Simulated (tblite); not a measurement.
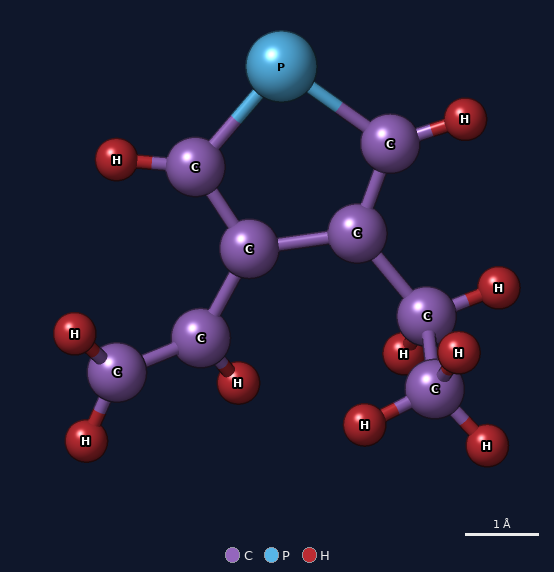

This is the input geometry for a relaxation of C8H10P (charge −1). The picture is a ball-and-stick view, seen face on.

These are results of tblite, GFN2-xTB geometry optimisation, gas phase, not measurements.

```xyz
19

C    -2.2728   -1.3325    1.0518
C    -1.3317   -1.0406    0.1466
C    -0.9427    0.2870   -0.2901
C    -1.8994    1.2524   -0.4735
P    -1.0563    2.7630   -1.1313
C     0.6062    1.9437   -1.1759
C     0.4371    0.6943   -0.7022
C     1.5962   -0.2664   -0.5800
C     2.0722   -0.4535    0.8522
H    -2.8747   -0.5622    1.5468
H    -2.4864   -2.3613    1.3295
H    -0.7656   -1.8739   -0.2690
H    -2.9663    1.1825   -0.2763
H     1.5272    2.4121   -1.5142
H     1.3215   -1.2330   -1.0163
H     2.4341    0.0945   -1.1685
H     2.3735    0.5100    1.2910
H     1.2878   -0.8872    1.4881
H     2.9302   -1.1196    0.8838
```

Question: Where does the relaxation end?

Answer: The energy falls by 0.670 eV in 101 geometry steps. H10 moves most after the best rigid fit: 0.74 Å. Largest moves by element: H 0.74 Å, C 0.28 Å, P 0.11 Å. Among the contacts that change: C4–P5 1.851 → 1.730 Å, P5–C6 1.854 → 1.752 Å, C3–C7 1.497 → 1.422 Å, C6–C7 1.347 → 1.373 Å. Among the angles between lasting bonds that change: P5–C6–C7 106.8° → 113.4°, C3–C4–P5 107.7° → 113.9°, C3–C7–C6 117.7° → 112.4°. Among other motions, torsion angles change about C2–C3 by about 30°.

Step by step:

```csv
step,"E − E(0), eV"
0,0.0000
1,-0.3024
2,-0.4391
3,-0.5147
4,-0.5956
5,-0.6020
6,-0.6055
7,-0.6124
8,-0.6155
9,-0.6187
10,-0.6206
15,-0.6278
20,-0.6405
24,-0.6467
29,-0.6505
34,-0.6538
39,-0.6582
44,-0.6620
48,-0.6630
53,-0.6640
58,-0.6649
63,-0.6661
67,-0.6672
72,-0.6681
77,-0.6685
82,-0.6690
87,-0.6692
91,-0.6694
96,-0.6696
101,-0.6697
```

Final geometry:

```xyz
19

C    -2.4517   -1.3753    0.8474
C    -1.2755   -1.0161    0.3192
C    -0.9100    0.2660   -0.2076
C    -1.7768    1.3522   -0.3504
P    -1.0319    2.7600   -1.0255
C     0.4842    1.8868   -1.1163
C     0.3969    0.5934   -0.6625
C     1.5816   -0.3292   -0.6163
C     2.1828   -0.4044    0.7899
H    -3.2767   -0.6880    0.9331
H    -2.6283   -2.3768    1.2139
H    -0.4985   -1.7763    0.2815
H    -2.8233    1.3345   -0.0837
H     1.3900    2.3356   -1.5040
H     1.2973   -1.3370   -0.9404
H     2.3470    0.0345   -1.3103
H     2.4837    0.5897    1.1163
H     1.4430   -0.7803    1.4939
H     3.0564   -1.0600    0.8141
```

The end point in the same view:

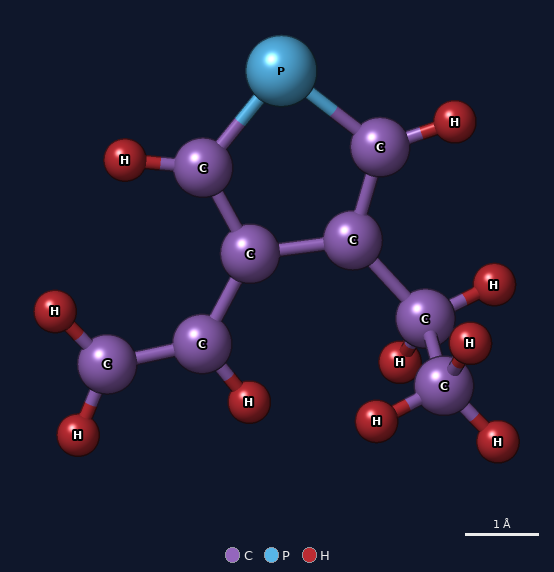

Cost: the GFN2-xTB geometry optimisation behind this (19 atoms in its input) needed 0.83 s (wall time) on one thread of Intel Xeon Platinum 8488C, with a peak memory of 0.18 GiB. The host was shared with other jobs.
